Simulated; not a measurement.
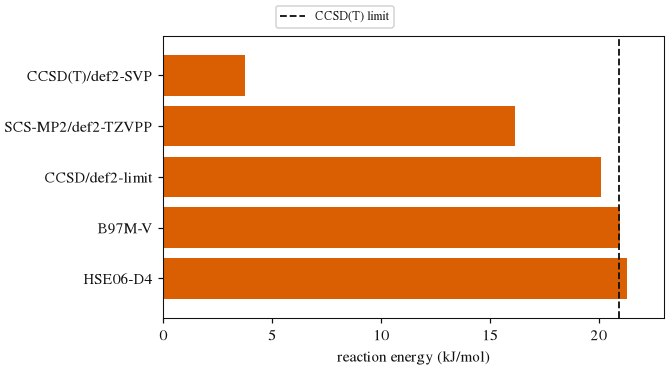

Electronic reaction energy of C₂H₆S₂ (CSSC) + C₄H₅N (c1cc[nH]c1) → C₅H₇N (Cn1cccc1) + CH₄S₂ (CSS) (SMILES in brackets) at several levels (functionals in def2-TZVPP unless a basis is named), isolated molecules at PBE0-D4 triple-zeta geometries, minima by their frequencies, no zero-point or thermal terms. The line is frozen-core CCSD(T) at the basis limit (MP2 extrapolated from triple and quadruple zeta, plus CCSD(T) less MP2 in a smaller set). The distance of CCSD(T)/def2-SVP and SCS-MP2/def2-TZVPP to the limit includes basis error. The limit lies 4.4 kJ/mol from CCSD(T)/def2-TZVPP, so the line itself is uncertain by a part of that.

Which level comes closest to the line (CCSD(T) limit), and which misses most?

Answer. Closest B97M-V (21.0 kJ/mol), against 21.0 kJ/mol; farthest CCSD(T)/def2-SVP (3.7 kJ/mol).

Give the values.

Answer.
| level | kJ/mol | less CCSD(T) limit |
| --- | --- | --- |
| CCSD(T)/def2-SVP | 3.7 | −17.2 |
| SCS-MP2/def2-TZVPP | 16.2 | −4.8 |
| CCSD/def2-limit | 20.1 | −0.9 |
| B97M-V | 21.0 | 0.0 |
| HSE06-D4 | 21.3 | 0.4 |
| CCSD(T) limit | 21.0 | 0.0 |

Caveats: one conformer of each flexible molecule.
